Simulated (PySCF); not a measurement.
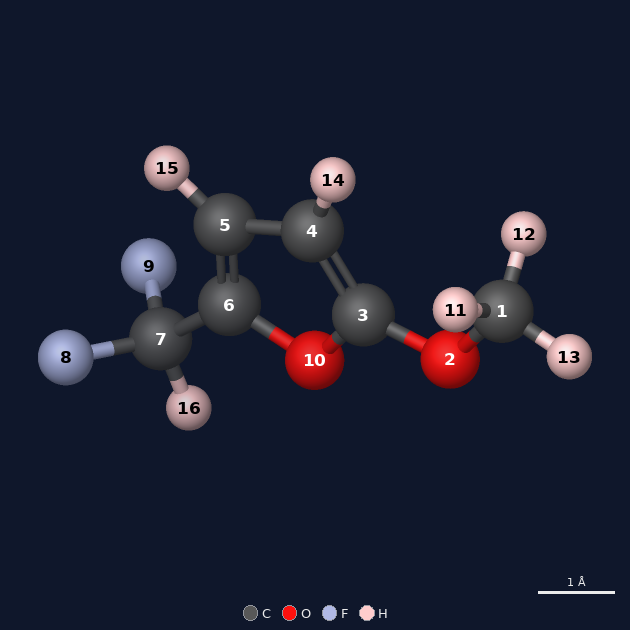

Numbered structure. Geometry: an end point of a reaction path computed with GFN2-xTB.

Give the bond lengths.

```csv
bond,length (Å),order
C1–O2,1.413,single
C1–H11,1.093,single
C1–H12,1.093,single
C1–H13,1.088,single
O2–C3,1.342,single
C3–C4,1.368,aromatic
C3–O10,1.340,aromatic
C4–C5,1.416,aromatic
C4–H14,1.069,single
C5–C6,1.362,aromatic
C5–H15,1.071,single
C6–C7,1.487,single
C6–O10,1.365,aromatic
C7–F8,1.360,single
C7–F9,1.360,single
C7–H16,1.100,single
```

Timing: the PBE0/pcSseg-1 NMR shielding run behind this (16 atoms in its input) took 47 s on one thread of Arm Neoverse N1, with a peak memory of 0.9 GiB. The host was shared, so the time is rough.
